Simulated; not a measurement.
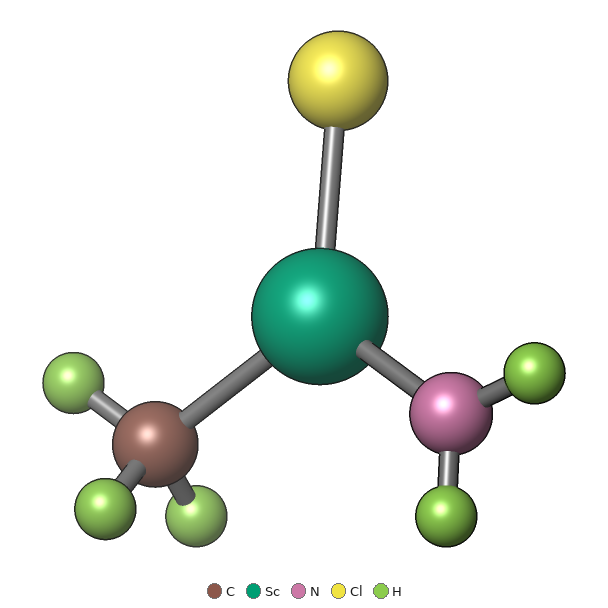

The picture shows the input geometry.

The calculation was set up as follows.

```yaml
crystal:
  periodic: [false, false, false]
  atoms:
    - {symbol: C, position_ang: [0.090971, 1.431943, -0.744229]}
    - {symbol: Sc, position_ang: [0.110237, -0.710177, -0.373099]}
    - {symbol: N, position_ang: [-0.209366, -1.245119, 1.484210]}
    - {symbol: Cl, position_ang: [0.472900, -2.245440, -2.078105]}
    - {symbol: H, position_ang: [0.461524, 1.695300, -1.741905]}
    - {symbol: H, position_ang: [0.702940, 1.976016, -0.012283]}
    - {symbol: H, position_ang: [-0.926144, 1.839587, -0.661431]}
    - {symbol: H, position_ang: [-0.244344, -2.185458, 1.857964]}
    - {symbol: H, position_ang: [-0.370218, -0.602954, 2.251778]}
basis:
  gaussian: {orbitals: "6-31G*"}
hamiltonian: {xc: {name: r2SCAN}, dispersion: d3bjatm}
md: {timestep: 2 fs, n_steps: 50, ensemble: nve, temperature: 500, initial_velocities: maxwell_boltzmann, seed: 198}
```

It was started with:

```sh
dft run in.yaml --threads 4 --pin off --events-out ev --progress --plain --max-ram 10444MiB
```

Output (its end):

```
mean field -35828.70251228 eV, -1316.6805317595 hartree, gradient 1.7e-5 eV, S^2 0.000000; 1 other end points of the search recorded, 0 dependent functions left out
the calculation of the forces begins
reference -35828.70254274 eV, -1316.6805328788 hartree; 28, 28 occupied and 67, 67 virtual orbitals, 1221 factors
md step    50: t =   100.00 fs  T =   161.0 K  F+E_penalty+E_count = -35828.75337935 eV  E_kin = 0.145686 eV  conserved = -35828.60769339 eV  (31 SCF iters, 3 dispersion substeps)
Total energy: -35828.75340981 eV, -1316.6824022092 hartree
Atom 0 at     0.017997     1.243528    -0.817885 Å, force    -2.735861     0.376789    -0.500989 eV/Å
Atom 1 at     0.228147    -0.770759    -0.284385 Å, force     0.128590    -1.232319    -0.106709 eV/Å
Atom 2 at    -0.297248    -1.124901     1.560000 Å, force     0.663367     1.665087    -2.318282 eV/Å
Atom 3 at     0.407226    -2.155944    -2.176742 Å, force     0.019362     0.020782     0.168405 eV/Å
Atom 4 at     0.912843     1.509555    -1.320422 Å, force     1.303924     0.582313    -0.718762 eV/Å
Atom 5 at    -0.178445     1.958292    -0.001772 Å, force     0.005443     0.084076    -0.237933 eV/Å
Atom 6 at    -0.836894     1.345996    -1.621696 Å, force     1.364194    -0.118186     1.390246 eV/Å
Atom 7 at    -0.514459    -1.805789     2.230390 Å, force    -0.600217    -0.706121     1.449911 eV/Å
Atom 8 at    -0.617590    -0.156554     1.744468 Å, force    -0.148802    -0.672421     0.874112 eV/Å
Dipole moment:     0.041643     0.319774     0.728812 e Å
```

The calculation finished and met its thresholds.

Time and hardware: the calculation behind this (9 atoms in its input) needed 2.2 min on 4 threads of Arm Neoverse V1. The host was shared, and the program was a development build.
